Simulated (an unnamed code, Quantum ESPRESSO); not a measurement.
# Screening and band shifts of 2H-MoSSe, 1 layer, part 4 of 6

Wanted: polarisability and gap of 2H-MoSSe, 1 layer against a perpendicular field.

Quantum ESPRESSO 7.5; plane-wave DFT, LDA, GBRV ultrasoft pseudopotentials; geometry and cross-check by the unnamed code with PAW datasets.

So far. Step 5 (Band structure: no field): Along this path the valence top lies at Γ and the conduction bottom at K. The valence levels at Γ and K lie only 0.02 eV apart, so strain, functional or spin-orbit coupling can change their order; in real monolayers of this family spin-orbit coupling lifts K. Step 6 (Self-consistent run: field 0.1 V/Å): The dipole goes from -0.0363 to -0.0093 e Å, 0.2700 e Å per V/Å.

### 7. Electrostatic potential

File f1.pot.in:

```
&inputpp
  prefix = 'f1'
  outdir = './out'
  filplot = 'f1.pot.dat'
  plot_num = 11
/
```

The run is started by

```sh
> OMP_NUM_THREADS=1 mpirun -n 4 pp.x -in f1.pot.in > f1.pot.out
```

Read from the output:

```
slope of the potential above                                          : 0.1000 eV/Å
upper vacuum line continued to the top atoms, over the valence top    : 6.155 eV
slope of the potential below                                          : 0.09997 eV/Å
lower vacuum line continued to the bottom atoms, over the valence top : 5.648 eV
```

The slope in the vacuum is 0.100 eV/Å for an applied 0.10 V/Å, as it should be.

### 8. Self-consistent run: field 0.2 V/Å

File f2.in:

```
&control
  prefix = 'f2'
  outdir = './out'
  pseudo_dir = './pseudo'
  calculation = 'scf'
  tprnfor = .true.
  tefield = .true.
  dipfield = .true.
/
&system
  ibrav = 0
  nat = 3
  ntyp = 3
  ecutwfc = 40
  ecutrho = 200
  occupations = 'smearing'
  smearing = 'fd'
  degauss = 0.004
  edir = 3
  emaxpos = 0.97
  eopreg = 0.04
  eamp = 0.00388938
/
&electrons
  conv_thr = 1e-09
  mixing_beta = 0.4
  electron_maxstep = 120
  mixing_mode = 'plain'
  startingpot = 'file'
/
ATOMIC_SPECIES
  Se  78.9710  se_lda_v1.uspp.F.UPF
  Mo  95.9500  mo_lda_v1.uspp.F.UPF
  S   32.0600  s_lda_v1.4.uspp.F.UPF
CELL_PARAMETERS angstrom
  3.25131472857759 0.00000000000000 -0.00000000000000
  -1.62565736428879 2.81572115064670 0.00000000000000
  -0.00000000000000 -0.00000000000000 20.39307137820000
ATOMIC_POSITIONS crystal
  Se  0.333333333333 0.666666666667 0.421149316812
  Mo  0.000000000000 -0.000000000000 0.504701046526
  S   0.333333333333 0.666666666667 0.579636293161
K_POINTS automatic
  12 12 1 0 0 0
```

The run is started by

```sh
> cp -r out/f0.save out/f2.save
> OMP_NUM_THREADS=1 mpirun -n 4 pw.x -nk 4 -in f2.in > f2.out
```

Log:

```text
[banner, memory and clock lines left out]
Program PWSCF v.7.5 starts
[...]
number of electrons       =        26.00
     number of Kohn-Sham states=           17
     kinetic-energy cutoff     =      40.0000  Ry
     charge density cutoff     =     200.0000  Ry
[...]
number of k points=    74  Fermi-Dirac smearing, width (Ry)=  0.0040
[...]
Dense  grid:    60107 G-vectors     FFT dimensions: (  27,  27, 180)
[...]
The initial density is read from file :
[...]
negative rho (up, down):  3.114E-03 0.000E+00
[...]
Starting wfcs are   21 randomized atomic wfcs
[...]
negative rho (up, down):  3.108E-03 0.000E+00
[...]
estimated scf accuracy    <       0.03917023 Ry
[...]
negative rho (up, down):  3.115E-03 0.000E+00
[...]
estimated scf accuracy    <       0.51676114 Ry
[...]
negative rho (up, down):  3.111E-03 0.000E+00
[...]
estimated scf accuracy    <       0.00110401 Ry
[...]
negative rho (up, down):  3.111E-03 0.000E+00
[...]
estimated scf accuracy    <       0.00001717 Ry
[...]
negative rho (up, down):  3.111E-03 0.000E+00
[...]
estimated scf accuracy    <       0.00000562 Ry
[...]
negative rho (up, down):  3.112E-03 0.000E+00
[...]
estimated scf accuracy    <       0.00000047 Ry
[...]
negative rho (up, down):  3.112E-03 0.000E+00
[...]
estimated scf accuracy    <       0.00000003 Ry
[...]
negative rho (up, down):  3.111E-03 0.000E+00
[...]
estimated scf accuracy    <          7.2E-09 Ry
[...]
negative rho (up, down):  3.111E-03 0.000E+00
[...]
estimated scf accuracy    <          1.9E-09 Ry
[...]
negative rho (up, down):  3.111E-03 0.000E+00
[...]
Computed dipole along edir(3) :
        Dipole                0.0336 Ry au,          0.0854 Debye
        Dipole field          0.0003 Ry au,
        E field amplitude [Ha a.u.]:  3.8894E-03
        Potential amp.        0.2630 Ry
        Total length         36.9958 bohr
[...]
the Fermi energy is    -0.2162 ev
!    total energy              =    -206.95078742 Ry
     estimated scf accuracy    <          4.2E-11 Ry
     smearing contrib. (-TS)   =      -0.00000001 Ry
     internal energy E=F+TS    =    -206.95078741 Ry
[...]
one-electron contribution =   -1088.73304191 Ry
     hartree contribution      =     544.85506967 Ry
     xc contribution           =     -56.92953650 Ry
     ewald contribution        =     393.85697151 Ry
     electric field correction =      -0.00025018 Ry
     convergence has been achieved in  10 iterations
     negative rho (up, down):  3.111E-03 0.000E+00
[...]
Total force =     0.034361     Total SCF correction =     0.000024
[...]
```

This step gave:

- free energy: -2815.7089 eV
- Fermi energy: -0.2162 eV
- dipole along the normal: 0.01778 e·Å
- valence top, on the run's zero: -1.002 eV
- conduction bottom, on the run's zero: 0.5291 eV
- gap by band count: 1.532 eV

The dipole goes from -0.0363 to 0.0178 e Å, 0.2703 e Å per V/Å.

### 9. Potential by pp.x

File f2.pot.in:

```
&inputpp
  prefix = 'f2'
  outdir = './out'
  filplot = 'f2.pot.dat'
  plot_num = 11
/
```

The run is started by

```sh
> OMP_NUM_THREADS=1 mpirun -n 4 pp.x -in f2.pot.in > f2.pot.out
```

Numbers from this step:

```
slope of the potential above                                          : 0.2000 eV/Å
upper vacuum line continued to the top atoms, over the valence top    : 6.050 eV
slope of the potential below                                          : 0.2000 eV/Å
lower vacuum line continued to the bottom atoms, over the valence top : 5.755 eV
```

The slope in the vacuum is 0.200 eV/Å for an applied 0.20 V/Å, as it should be.

### 10. Bands along a path: field 0.2 V/Å

File f2.bands.in:

```
&control
  prefix = 'f2.bands'
  outdir = './out'
  pseudo_dir = './pseudo'
  calculation = 'bands'
  tefield = .true.
  dipfield = .true.
/
&system
  ibrav = 0
  nat = 3
  ntyp = 3
  ecutwfc = 40
  ecutrho = 200
  occupations = 'smearing'
  smearing = 'fd'
  degauss = 0.004
  edir = 3
  emaxpos = 0.97
  eopreg = 0.04
  eamp = 0.00388938
  nbnd = 19
/
&electrons
  conv_thr = 1e-07
  mixing_beta = 0.4
  electron_maxstep = 120
  mixing_mode = 'local-TF'
/
ATOMIC_SPECIES
  Se  78.9710  se_lda_v1.uspp.F.UPF
  Mo  95.9500  mo_lda_v1.uspp.F.UPF
  S   32.0600  s_lda_v1.4.uspp.F.UPF
CELL_PARAMETERS angstrom
  3.25131472857759 0.00000000000000 -0.00000000000000
  -1.62565736428879 2.81572115064670 0.00000000000000
  -0.00000000000000 -0.00000000000000 20.39307137820000
ATOMIC_POSITIONS crystal
  Se  0.333333333333 0.666666666667 0.421149316812
  Mo  0.000000000000 -0.000000000000 0.504701046526
  S   0.333333333333 0.666666666667 0.579636293161
K_POINTS crystal_b
4
  0.0000000000 0.0000000000 0.0000000000 14
  0.5000000000 0.0000000000 0.0000000000 14
  0.3333333333 0.3333333333 0.0000000000 14
  0.0000000000 0.0000000000 0.0000000000 1
```

The run is started by

```sh
> cp -r out/f2.save out/f2.bands.save
> cp out/f2.xml out/f2.bands.xml
> OMP_NUM_THREADS=1 mpirun -n 4 pw.x -nk 4 -in f2.bands.in > f2.bands.out
```

Log:

```text
[banner, memory and clock lines left out]
Program PWSCF v.7.5 starts
[citation notice left out]

[...]
bravais-lattice index     =            0
     lattice parameter (alat)  =       6.1441  a.u.
     unit-cell volume          =    1259.8763 (a.u.)^3
     number of atoms/cell      =            3
     number of atomic types    =            3
     number of electrons       =        26.00
     number of Kohn-Sham states=           19
     kinetic-energy cutoff     =      40.0000  Ry
     charge density cutoff     =     200.0000  Ry
     Exchange-correlation=  SLA  PZ   NOGX NOGC
                           (   1   1   0   0   0   0   0)

[...]
PseudoPot. # 1 for Se read from file:
     ./pseudo/se_lda_v1.uspp.F.UPF
     Pseudo is Ultrasoft + core correction, Zval =  6.0
     Generated by new atomic code, or converted to UPF format
     Using radial grid of  877 points,  6 beta functions with:
                l(1) =   0
                l(2) =   0
                l(3) =   1
                l(4) =   1
                l(5) =   2
                l(6) =   2
     Q(r) pseudized with  8 coefficients,  rinner =    1.300   1.300   1.300
                                                       1.300   1.300

     PseudoPot. # 2 for Mo read from file:
     ./pseudo/mo_lda_v1.uspp.F.UPF
     Pseudo is Ultrasoft + core correction, Zval = 14.0
     Generated by new atomic code, or converted to UPF format
     Using radial grid of  889 points,  6 beta functions with:
                l(1) =   0
                l(2) =   0
                l(3) =   1
                l(4) =   1
                l(5) =   2
                l(6) =   2
     Q(r) pseudized with  6 coefficients,  rinner =    1.000   1.000   1.000
                                                       1.000   1.000

     PseudoPot. # 3 for S  read from file:
     ./pseudo/s_lda_v1.4.uspp.F.UPF
     Pseudo is Ultrasoft + core correction, Zval =  6.0
     Generated by new atomic code, or converted to UPF format
     Using radial grid of  907 points,  6 beta functions with:
                l(1) =   0
                l(2) =   0
                l(3) =   1
                l(4) =   1
                l(5) =   2
                l(6) =   2
     Q(r) pseudized with  8 coefficients,  rinner =    1.300   1.300   1.300
                                                       1.300   1.300

     atomic species   valence    mass     pseudopotential
     Se                6.00    78.97100     Se( 1.00)
     Mo               14.00    95.95000     Mo( 1.00)
     S                 6.00    32.06000     S ( 1.00)

     No symmetry found

[...]
number of k points=    43  Fermi-Dirac smearing, width (Ry)=  0.0040
[...]
Dense  grid:    60107 G-vectors     FFT dimensions: (  27,  27, 180)

     Smooth grid:    43295 G-vectors     FFT dimensions: (  25,  25, 160)

     The potential is recalculated from file :
     ./out/f2.bands.save/charge-density

     negative rho (up, down):  3.111E-03 0.000E+00

     Adding external electric field

     Computed dipole along edir(3) :
        Dipole                0.0336 Ry au,          0.0854 Debye
        Dipole field          0.0003 Ry au,

        E field amplitude [Ha a.u.]:  3.8894E-03
        Potential amp.        0.2630 Ry
        Total length         36.9958 bohr

     Starting wfcs are   21 randomized atomic wfcs

     Band Structure Calculation
     Davidson diagonalization with overlap

     ethr =  3.85E-10,  avg # of iterations = 69.7

     End of band structure calculation

          k = 0.0000 0.0000 0.0000 (  5405 PWs)   bands (ev):

   -61.7077 -35.9064 -35.7116 -35.7116 -15.2166 -13.8513  -6.4634  -3.4596
    -3.4596  -2.9164  -2.2147  -2.2147  -1.0025   1.7949   1.7949   2.1009
     2.1009   3.1294   3.9905

          k = 0.0357 0.0206 0.0000 (  5393 PWs)   bands (ev):

   -61.7073 -35.9056 -35.7155 -35.7125 -15.1987 -13.8423  -6.4416  -3.5134
    -3.4444  -2.9614  -2.2416  -2.1882  -1.0071   1.7536   1.8228   2.0117
     2.0783   3.1595   4.0335

[...]
```

Band numbers count within the set of bands kept for display. The electronic bands at the labelled points (eV, zero at the highest filled level of the SCF mesh; v1 is the highest filled band, c1 the lowest empty one):

```
point     v4     v3     v2     v1    c1    c2    c3    c4
    Γ  -1.91  -1.21  -1.21   0.00  2.80  2.80  3.10  3.10
    M  -2.96  -1.86  -0.76  -0.61  2.05  2.46  3.61  4.15
    K  -3.43  -2.88  -2.07  -0.04  1.53  2.79  3.28  4.55
    Γ  -1.91  -1.21  -1.21   0.00  2.80  2.80  3.10  3.10
```

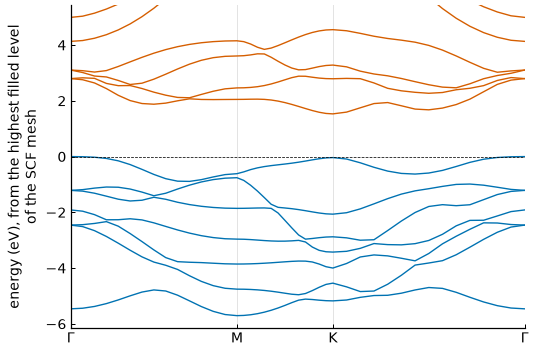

Electronic bands along the path; lines of filled and empty bands in two colours.

Upper empty bands that drop with the field can be states of the vacuum, held by the sawtooth; they depend on the cell's width.

Along this path the valence top lies at Γ and the conduction bottom at K. The valence levels at Γ and K lie only 0.04 eV apart, so strain, functional or spin-orbit coupling can change their order; in real monolayers of this family spin-orbit coupling lifts K.

### 11. SCF with pw.x: field -0.2 V/Å

f3.in, as its differences from the input of step 8:

```diff
@@ -1,3 +1,3 @@
 &control
-  prefix = 'f2'
+  prefix = 'f3'
   outdir = './out'
@@ -21,3 +21,3 @@
   eopreg = 0.04
-  eamp = 0.00388938
+  eamp = -0.00388938
 /
```

The run is started by

```sh
> cp -r out/f0.save out/f3.save
> OMP_NUM_THREADS=1 mpirun -n 4 pw.x -nk 4 -in f3.in > f3.out
```

Log:

```text
[banner, memory and clock lines left out]
Program PWSCF v.7.5 starts
[...]
number of electrons       =        26.00
     number of Kohn-Sham states=           17
     kinetic-energy cutoff     =      40.0000  Ry
     charge density cutoff     =     200.0000  Ry
[...]
number of k points=    74  Fermi-Dirac smearing, width (Ry)=  0.0040
[...]
Dense  grid:    60107 G-vectors     FFT dimensions: (  27,  27, 180)
[...]
The initial density is read from file :
[...]
negative rho (up, down):  3.114E-03 0.000E+00
[...]
Starting wfcs are   21 randomized atomic wfcs
[...]
negative rho (up, down):  3.107E-03 0.000E+00
[...]
estimated scf accuracy    <       0.03889482 Ry
[...]
negative rho (up, down):  3.105E-03 0.000E+00
[...]
estimated scf accuracy    <       0.49896378 Ry
[...]
negative rho (up, down):  3.107E-03 0.000E+00
[...]
estimated scf accuracy    <       0.00037213 Ry
[...]
negative rho (up, down):  3.109E-03 0.000E+00
[...]
estimated scf accuracy    <       0.00011579 Ry
[...]
negative rho (up, down):  3.110E-03 0.000E+00
[...]
estimated scf accuracy    <       0.00000435 Ry
[...]
negative rho (up, down):  3.111E-03 0.000E+00
[...]
estimated scf accuracy    <       0.00000137 Ry
[...]
negative rho (up, down):  3.111E-03 0.000E+00
[...]
estimated scf accuracy    <       0.00000060 Ry
[...]
negative rho (up, down):  3.111E-03 0.000E+00
[...]
estimated scf accuracy    <          7.5E-09 Ry
[...]
negative rho (up, down):  3.111E-03 0.000E+00
[...]
estimated scf accuracy    <       0.00000003 Ry
[...]
negative rho (up, down):  3.111E-03 0.000E+00
[...]
estimated scf accuracy    <          6.0E-09 Ry
[...]
negative rho (up, down):  3.112E-03 0.000E+00
[...]
Computed dipole along edir(3) :
        Dipole               -0.1708 Ry au,         -0.4342 Debye
        Dipole field         -0.0017 Ry au,
        E field amplitude [Ha a.u.]: -3.8894E-03
        Potential amp.       -0.1617 Ry
        Total length         36.9958 bohr
[...]
the Fermi energy is    -0.2664 ev
!    total energy              =    -206.95185541 Ry
     estimated scf accuracy    <          2.8E-10 Ry
     smearing contrib. (-TS)   =      -0.00000000 Ry
     internal energy E=F+TS    =    -206.95185540 Ry
[...]
one-electron contribution =   -1088.79935362 Ry
     hartree contribution      =     544.92162162 Ry
     xc contribution           =     -56.93005713 Ry
     ewald contribution        =     393.85697151 Ry
     electric field correction =      -0.00103779 Ry
     convergence has been achieved in  11 iterations
     negative rho (up, down):  3.112E-03 0.000E+00
[...]
Total force =     0.034176     Total SCF correction =     0.000117
[...]
```

This step gave:

```
free energy                          : -2815.7234 eV
Fermi energy                         : -0.2664 eV
dipole along the normal              : -0.09040 e·Å
valence top, on the run's zero       : -1.075 eV
conduction bottom, on the run's zero : 0.4884 eV
gap by band count                    : 1.563 eV
```

The dipole goes from -0.0363 to -0.0904 e Å, 0.2705 e Å per V/Å.

### 12. Potential by pp.x

File f3.pot.in:

```
&inputpp
  prefix = 'f3'
  outdir = './out'
  filplot = 'f3.pot.dat'
  plot_num = 11
/
```

The run is started by

```sh
> OMP_NUM_THREADS=1 mpirun -n 4 pp.x -in f3.pot.in > f3.pot.out
```

This step gave:

| Property | Result |
| --- | --- |
| slope of the potential above | -0.2000 eV/Å |
| upper vacuum line continued to the top atoms, over the valence top | 6.475 eV |
| slope of the potential below | -0.2000 eV/Å |
| lower vacuum line continued to the bottom atoms, over the valence top | 5.335 eV |

The slope in the vacuum is -0.200 eV/Å for an applied -0.20 V/Å, as it should be.

Each curve counts from the valence top of its own run.

The potential energy (potential at 0 V/Å) oscillates, so the rows of the table below give means over windows of 2 Å about each position, cut where the curve ends. Its maxima inside the range that stand out by 2 % of the span (Å: eV): 9.4: -4.38, 11.1: -5.63. Its minima: 8.6: -16.8, 10.3: -25.4, 11.8: -12.6.

The runs together. The potential energy by z; means over each step:

```
z (Å)  potential at 0 V/Å (eV)  potential at 0.1 V/Å (eV)  potential at 0.2 V/Å (eV)  potential at -0.2 V/Å (eV)
    0                     5.56                       4.90                       4.24                        6.89
    2                     5.54                       4.99                       4.44                        6.65
    4                     5.54                       5.19                       4.84                        6.25
    6                     5.46                       5.31                       5.15                        5.78
    8                    -5.17                      -5.20                      -5.22                       -5.12
   10                    -13.9                      -13.9                      -13.9                       -13.9
   12                    -5.11                      -5.11                      -5.10                       -5.12
   14                     6.06                       6.18                       6.30                        5.83
   16                     6.26                       6.57                       6.89                        5.64
   18                     6.26                       6.77                       7.29                        5.24
   20                     6.17                       6.67                       7.17                        5.19
```

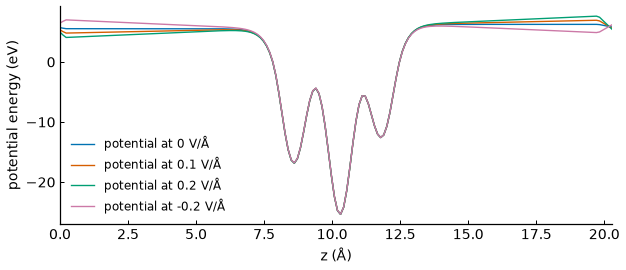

Potential energy, plotted against z.

(Part 4 of 6 ends here.)

[Logs are printed without paths, hosts, clocks, repeated set-up lines and the standing remarks that a program may print on its own settings, such as how far it seeks lower states.]

[Hosts, paths, dates, database ids (printed as entryN), source tags and the programs' standing remarks are cut or masked in the printed files.]

[Maps of the electrostatic potential energy from the unnamed code leave out the sawtooth potential of an applied field or a dipole correction, so their vacuum need not be flat; planar profiles and work functions include it.]
